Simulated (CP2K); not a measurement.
**A workflow on CSeO (carbonyl selenide)**

We compute a structure relaxation (GFN2-xTB), then the harmonic vibrations of CSeO (carbonyl selenide). 

The results are computed with CP2K 2026.2.

4 further runs of the same task are left out: 4 set aside as unsound or not needed.

### 1 Starting point

CSeO has 3 atoms, charge 0, and is taken as a singlet. SMILES: `O=C=[Se]`. All atoms were displaced at random from a relaxed shape. The run starts from this shape.

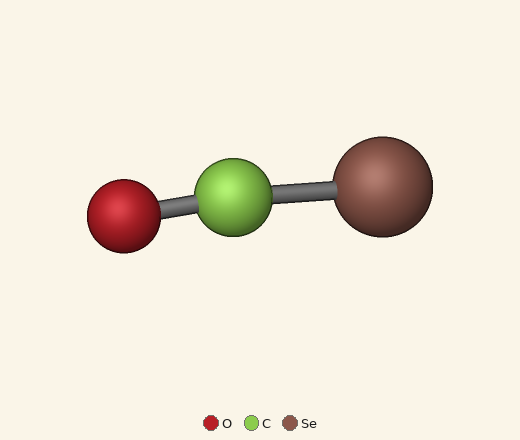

Viewed from a chosen angle; oxygen red, carbon green, selenium brown.

### 2 A structure relaxation at GFN2-xTB (run 1)

File mol.inp:

```
&FORCE_EVAL
  METHOD Quickstep
  &DFT
    &QS
      METHOD XTB
      EPS_DEFAULT 1.0E-10
      &XTB
        GFN_TYPE TBLITE
        &TBLITE
          METHOD GFN2
        &END
        CHECK_ATOMIC_CHARGES F
      &END
    &END
    &POISSON
      PERIODIC NONE
      POISSON_SOLVER ANALYTIC
    &END
    &SCF
      SCF_GUESS ATOMIC
      EPS_SCF 1.0E-07
      MAX_SCF 150
      ADDED_MOS 2
      &DIAGONALIZATION
        ALGORITHM STANDARD
      &END
      &MIXING
        METHOD DIRECT_P_MIXING
        ALPHA 0.4
      &END
    &END
    &PRINT
      &MOMENTS
        PERIODIC F
        REFERENCE COM
        MAX_MOMENT 1
      &END
      &MULLIKEN OFF
      &END
      &HIRSHFELD OFF
      &END
    &END
  &END
  &SUBSYS
    &CELL
      ABC 13.8 14.1 12.7
      PERIODIC NONE
    &END
    &COORD
      O     -0.840045     0.974621    -0.361824
      C     -0.051241     0.138358    -0.024693
      Se     0.912364    -1.118771     0.375563
    &END
    &TOPOLOGY
      &CENTER_COORDINATES
      &END
    &END
  &END
&END

&MOTION
  &GEO_OPT
    OPTIMIZER BFGS
    MAX_ITER 100
    MAX_FORCE 1.0E-04
    RMS_FORCE 6.7E-05
  &END
  &PRINT
    &TRAJECTORY
      &EACH
        GEO_OPT 1
      &END
    &END
    &FORCES ON
      &EACH
        GEO_OPT 1
      &END
    &END
    &RESTART OFF
    &END
    &RESTART_HISTORY OFF
    &END
  &END
&END

&GLOBAL
  PROJECT mol
  RUN_TYPE GEO_OPT
  PRINT_LEVEL LOW
&END
```

Launch:

```
$ OMP_NUM_THREADS=1 cp2k.psmp -i mol.inp -o mol.out
```

The log of the run:

```text
CP2K| version string:                                       CP2K version 2026.2
[...]
 GLOBAL| Method name                                                        CP2K
[...]
 GLOBAL| Run type                                                        GEO_OPT
[...]
                             - Atoms:                                          3
[...]
                             - Spherical basis functions:                     17
[...]
 Number of electrons:                                                         16
[...]
  *** SCF run converged in    19 steps ***
[...]
 ENERGY| Total FORCE_EVAL ( QS ) energy [hartree]             -9.374556645306061
[...]
 OPT| Step number                                                              0
[...]
 OPT| Total energy [hartree]                                       -9.3745566453
[...]
 OPT| Step number                                                              4
[...]
 OPT| Total energy [hartree]                                       -9.3789949487
[...]
 OPT| Step number                                                              5
[...]
 OPT| Total energy [hartree]                                       -9.3789949943
[...]
 ***                    GEOMETRY OPTIMIZATION COMPLETED                      ***
[...]
  *** SCF run converged in     1 steps ***
[...]
  Fermi energy:                                                -0.31150850257116
[...]
 TB_DIPOLE| Moment [Debye]          0.31747268      -0.38009986       0.13354569
 TB_DIPOLE| Derivative [a.u.]       0.00000000       0.00000000       0.00000000
 ENERGY| Total FORCE_EVAL ( QS ) energy [hartree]             -9.378994994285941
[...]
```

It took 0.34 s on 1 thread of Arm Neoverse V1, shared host.

Step by step:

```csv
step,energy from the first frame kept (eV),largest force (eV/Å)
1,0.0000,1.4690
2,-0.0103,0.1563
3,-0.0107,0.0116
4,-0.0107,0.0082
5,-0.0107,0.0036
6,-0.0107,0.0036
```

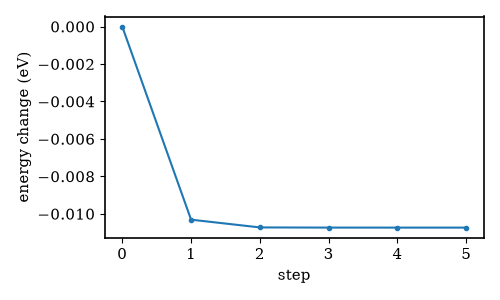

Energy along the run.

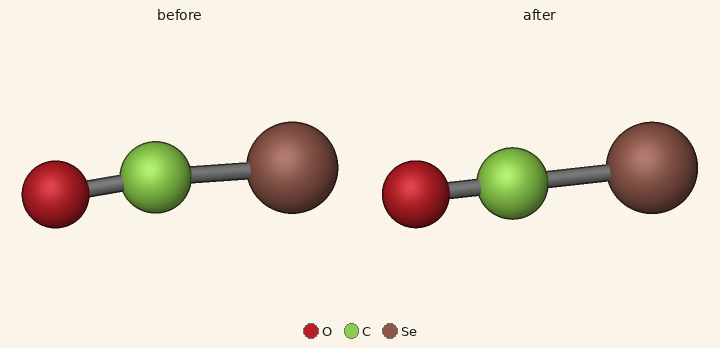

Before and after, at one scale.

After the run. Bond lengths: O1–C2 1.154 Å, C2–Se3 1.667 Å. Angles: O1–C2–Se3 180.0°.

### 3 The harmonic vibrations at GFN2-xTB (run 2)

File calc.py:

```python
import numpy as np
from ase import Atoms
from ase.calculators.cp2k import CP2K
from ase.vibrations import Vibrations
from ase.thermochemistry import IdealGasThermo

atoms = Atoms(['O', 'C', 'Se'],
              positions=[(6.050711, 8.102381, 5.994493),
                         (6.765091, 7.246896, 6.294990),
                         (7.796797, 6.011156, 6.728955)])
atoms.set_cell([13.7, 14.1, 12.7])
atoms.center()
cp2k_input = """
&FORCE_EVAL
   METHOD QUICKSTEP
   &DFT
      &QS
         METHOD XTB
         EPS_DEFAULT 1.0E-10
         &XTB
            GFN_TYPE TBLITE
            &TBLITE
               METHOD GFN2
            &END TBLITE
            CHECK_ATOMIC_CHARGES F
         &END XTB
      &END QS
      &POISSON
         PERIODIC NONE
         POISSON_SOLVER ANALYTIC
      &END POISSON
      &SCF
         SCF_GUESS ATOMIC
         EPS_SCF 1.0E-08
         MAX_SCF 150
         ADDED_MOS 2
         &DIAGONALIZATION
            ALGORITHM STANDARD
         &END DIAGONALIZATION
         &MIXING
            METHOD DIRECT_P_MIXING
            ALPHA 0.4
         &END MIXING
      &END SCF
      &PRINT
         &MOMENTS
            PERIODIC F
            REFERENCE COM
            MAX_MOMENT 1
         &END MOMENTS
         &MULLIKEN OFF
         &END MULLIKEN
         &HIRSHFELD OFF
         &END HIRSHFELD
      &END PRINT
   &END DFT
   &SUBSYS
   &END SUBSYS
&END FORCE_EVAL
"""
cp2k = CP2K(command="cp2k.psmp -s", label="gas", inp=cp2k_input, basis_set=None, basis_set_file=None, potential_file=None, pseudo_potential=None, xc=None, cutoff=None, max_scf=None, charge=None, uks=False,
            force_eval_method=None, print_level="LOW", poisson_solver=None, stress_tensor=False)
atoms.calc = cp2k
energy = atoms.get_potential_energy()
print(f"energy {energy:.6f} eV")
vib = Vibrations(atoms, delta=0.01)
vib.run()
vib.summary()
modes = vib.get_energies()[-4:]
thermo = IdealGasThermo(vib_energies=modes, potentialenergy=energy, atoms=atoms, geometry="linear", symmetrynumber=1, spin=0, ignore_imag_modes=True)
thermo.get_gibbs_energy(temperature=500, pressure=101325.0)
```

Launch:

```
$ OMP_NUM_THREADS=1 python calc.py
```

The log of the run:

```text
energy -255.215433 eV
---------------------
  #    meV     cm^-1
---------------------
  0    0.9i      7.4i
  1    0.0i      0.1i
  2    0.0i      0.0i
  3    0.0       0.1
  4    0.5       3.9
  5   47.0     379.2
  6   47.1     380.0
  7   90.6     730.6
  8  260.9    2104.7
---------------------
Zero-point energy: 0.223 eV
Enthalpy components at T = 500.00 K:
===============================
Enthalpy components at T = 500.00 K:
===============================
E_pot               -255.215 eV
E_ZPE                  0.223 eV
Cv_trans (0->T)        0.065 eV
Cv_rot (0->T)          0.043 eV
Cv_vib (0->T)          0.061 eV
-------------------------------
U                   -254.824 eV
===============================
(C_v -> C_p)           0.043 eV
-------------------------------
H                   -254.781 eV
===============================

Entropy components at T = 500.00 K and P = 101325.0 Pa:
=================================================
{"":15s}{"S":13s}     {"T*S:13s}
S_trans (1 bar)    0.0018436 eV/K        0.922 eV
S_rot              0.0007603 eV/K        0.380 eV
S_elec             0.0000000 eV/K        0.000 eV
S_vib              0.0002033 eV/K        0.102 eV
S (1 bar -> P)    -0.0000011 eV/K       -0.001 eV
-------------------------------------------------
S                  0.0028060 eV/K        1.403 eV
=================================================

Free energy components at T = 500.00 K and P = 101325.0 Pa:
=======================
    H       -254.781 eV
 -T*S         -1.403 eV
-----------------------
    G       -256.184 eV
=======================
```

gas.out (excerpt; [...] marks lines left out):

```text
CP2K| version string:                                       CP2K version 2026.2
[...]
 GLOBAL| Method name                                                        CP2K
[...]
 GLOBAL| Run type                                                   ENERGY_FORCE
[...]
 *** WARNING in qs_kind_types.F:2330 :: Information provided in the input ***
 *** file regarding BASIS for KIND <O> will be ignored!                   ***
 *** WARNING in qs_kind_types.F:2330 :: Information provided in the input ***
 *** file regarding BASIS for KIND <C> will be ignored!                   ***
 *** WARNING in qs_kind_types.F:2330 :: Information provided in the input ***
 *** file regarding BASIS for KIND <Se> will be ignored!                  ***
[...]
  Fermi energy:                                                -0.31095473750345
[...]
 TB_DIPOLE| Moment [Debye]          0.24910726      -0.31315996       0.11003641
 TB_DIPOLE| Derivative [a.u.]       0.00000000       0.00000000       0.00000000
 ENERGY| Total FORCE_EVAL ( QS ) energy [hartree]             -9.378892944204997
[...]
 Number of electrons:                                                         16
[...]
```

It took 1.8 s on 1 thread of Arm Neoverse V1, shared host.

### 4 Summary of results

| quantity | value |
| --- | --- |
| run 1, GFN2-xTB: total energy at the end | -9.37899 Eh |
| run 1, GFN2-xTB: dipole moment (from atomic charges alone) | 0.51 D |
| run 2, GFN2-xTB: lowest harmonic wavenumber | 379 cm⁻¹ |
| run 2, GFN2-xTB: highest harmonic wavenumber | 2105 cm⁻¹ |
| run 2, GFN2-xTB: zero-point energy | 21.5 kJ/mol |
| run 2, GFN2-xTB: ideal-gas entropy at 500 K (symmetry number 1 as used) | 64.7 cal/(mol K) |

In words: The dipole (run 1, GFN2-xTB) comes from point charges on the atoms alone, without atomic dipoles, so it is partial. The optimisation (run 1, GFN2-xTB) took 5 steps and changed the energy by -0.121 eV. All 4 modes (run 2, GFN2-xTB) are real, so the shape is a minimum at this level.
